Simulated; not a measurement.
# Layer-resolved density of states of Mg/Ag(111)

The density of states of Mg/Ag(111), projected onto the atoms of each layer (PBE, 6 × 6 k-points in the plane). Symbols along the top name the layers, the dashed line is the Fermi level. The brightest or darkest 1 % of values share one colour.

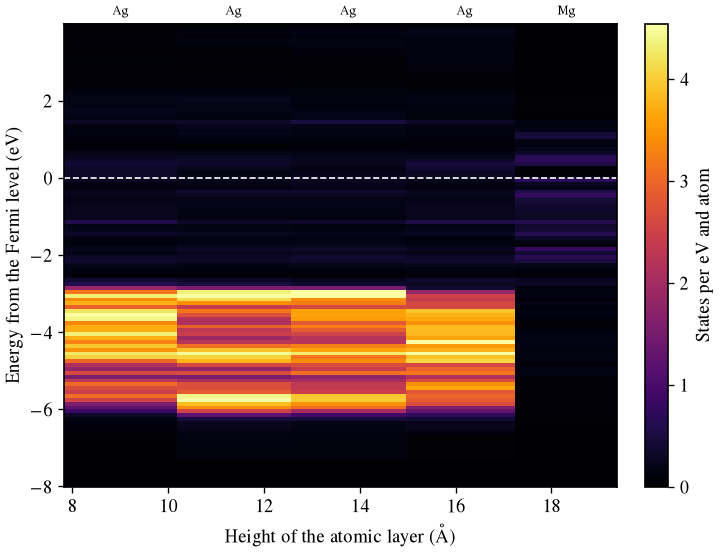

Within 1 eV of the Fermi level the Mg layer at 18.3 Å (one atom a cell, where full layers have four) has the most states, 0.37 per eV and atom, and the Ag layers at 11.4 and 13.8 Å the fewest, 0.20. There is one Mg atom to 29.0 Å² of surface. Mg sits on the upper face alone, in fcc hollows; whether it would rather sit elsewhere isn't told here. The lower face is bare.

Values given without a source come from calculations.

Cost of the run (relaxation of atoms and DOS, PBE, MgAg16, 17 atoms, k-mesh 6×6×1, cutoff 420 eV): 3 min of wall time on 4 threads of Arm Neoverse V1, shared host.
